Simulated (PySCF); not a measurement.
# Run report: GeH₂OF₂, EPR calculation

GeH₂OF₂, multiplicity 3, computed with UKS B3LYP, IGLO-III on F O, def2-TZVP-core on Ge, pcH-1 on H, non-relativistic, mean-field spin-orbit, GIAO (PySCF 2.14.0).

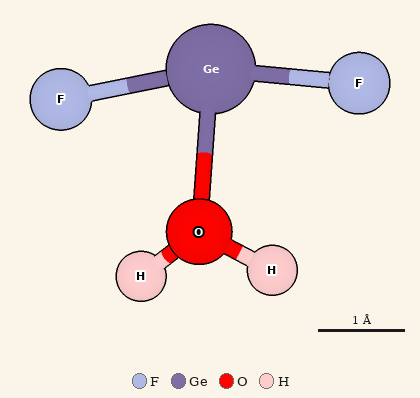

The structure (ball-and-stick view, seen at a tilt). Sticks mark near contacts. Bond lengths as drawn: F–Ge 1.83 Å, Ge–O 2.08 Å and H–O 0.97 Å.

The input:
```
{"job": {"kind": "epr"}, "charge": 0, "multiplicity": 3, "parts": [{"atoms": "0-2", "charge": 0, "multiplicity": 3}, {"atoms": "3-5", "charge": 0, "multiplicity": 1}]}
F      1.653919    -0.354074    -0.310761
Ge    -0.114566     0.055518    -0.082361
F     -1.935141     0.098467    -0.251827
O     -0.293306    -1.180561    -1.749720
H      0.431633    -1.819254    -1.774392
H     -1.145480    -1.636074    -1.745826
```

The first line tells a small driver script what to run in PySCF; the rest is the geometry in Å.

Run as:
```bash
OMP_NUM_THREADS=1 python <driver script> task.json out
```

Log:
```
UKS, coarse grid
  cycle   1  E = -2353.02790161  |g| = 1.52e+00
  cycle   2  E = -2352.26967898  |g| = 1.91e+00
  cycle   3  E = -2353.16437361  |g| = 6.18e-01
  cycle   4  E = -2353.27007355  |g| = 1.98e-01
  cycle   5  E = -2353.27839055  |g| = 5.78e-02
  cycle   6  E = -2353.27942887  |g| = 2.09e-02
  cycle   7  E = -2353.27952707  |g| = 4.16e-03
  cycle   8  E = -2353.27953588  |g| = 6.08e-04
UKS, final grid
  cycle   1  E = -2353.27956390  |g| = 4.91e-04
  cycle   2  E = -2353.27956378  |g| = 8.80e-04
  cycle   3  E = -2353.27956401  |g| = 1.09e-04
  cycle   4  E = -2353.27956402  |g| = 4.87e-05
  cycle   5  E = -2353.27956402  |g| = 3.55e-05
  cycle   6  E = -2353.27956402  |g| = 8.93e-06
E = -2353.27956402 Eh   <S^2> = 2.0040 (exact 2.0000)
g shifts (ppm)      1          2          3
  rmc          -268       -268       -268
  gc             39         81         25
  oz_so      -40976      -7846        882
  total      -41205      -8033        639
hyperfine (MHz)  atom isotope    a_iso     a_fc   dipolar eigenvalues
    0   19F     273.50     269.95   -241.33    -90.84    332.17
    1  73Ge    -434.89    -439.87    -42.55     15.79     26.76
    2   19F     273.16     269.61   -241.67    -90.90    332.57
    3   17O     -14.14     -13.87     -3.18      0.36      2.82
    4    1H       1.17       1.11     -3.03     -1.64      4.68
    5    1H       1.28       1.22     -3.02     -1.66      4.68
zero-field splitting (cm-1)  D = -5.9184  E = -1.0737  (spin-spin -0.1982, spin-orbit -5.9564)

== part 1 alone, relaxed ==
UKS, coarse grid
  cycle   1  E = -2276.59872698  |g| = 1.46e+00
  cycle   2  E = -2275.80155316  |g| = 1.87e+00
  cycle   3  E = -2276.66146341  |g| = 6.65e-01
  cycle   4  E = -2276.79462637  |g| = 1.53e-01
  cycle   5  E = -2276.79795264  |g| = 3.78e-02
  cycle   6  E = -2276.79817223  |g| = 7.68e-03
  cycle   7  E = -2276.79820422  |g| = 1.19e-03
  cycle   8  E = -2276.79820446  |g| = 7.28e-04
UKS, final grid
  cycle   1  E = -2276.79842261  |g| = 1.45e-03
  cycle   2  E = -2276.79842023  |g| = 3.15e-03
  cycle   3  E = -2276.79842326  |g| = 9.74e-05
  cycle   4  E = -2276.79842326  |g| = 6.71e-05
  cycle   5  E = -2276.79842326  |g| = 1.62e-05
E = -2276.79842326 Eh   <S^2> = 2.0031 (exact 2.0000)
g shifts (ppm)      1          2          3
  rmc          -246       -246       -246
  gc             54         42         16
  oz_so      -28703     -18351         36
  total      -28895     -18555       -193
hyperfine (MHz)  atom isotope    a_iso     a_fc   dipolar eigenvalues
    0   19F     134.50     129.21   -216.99    -53.52    270.51
    1  73Ge    -400.14    -405.24    -39.09      8.51     30.58
    2   19F     134.49     129.19   -217.01    -53.57    270.59
zero-field splitting (cm-1)  D = 4.1017  E = 0.7327  (spin-spin -0.2285, spin-orbit 4.3302)
```

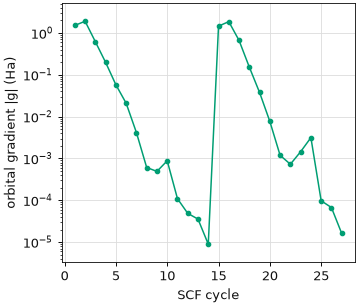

Convergence of the self-consistent field: orbital gradient |g| against the SCF cycle. All cycles printed in the log are drawn one after another.

Summary:

```tsv
quantity	value
outcome	converged
total energy	−2353.279564 hartree
⟨S²⟩	2.004
isotropic g	1.9861
hardware	1 CPU thread, shared host
wall time	1.9 min
peak memory	0.72 GiB
```

Hardware used: one thread of Intel Xeon 6975P-C. The machine was shared with other jobs.
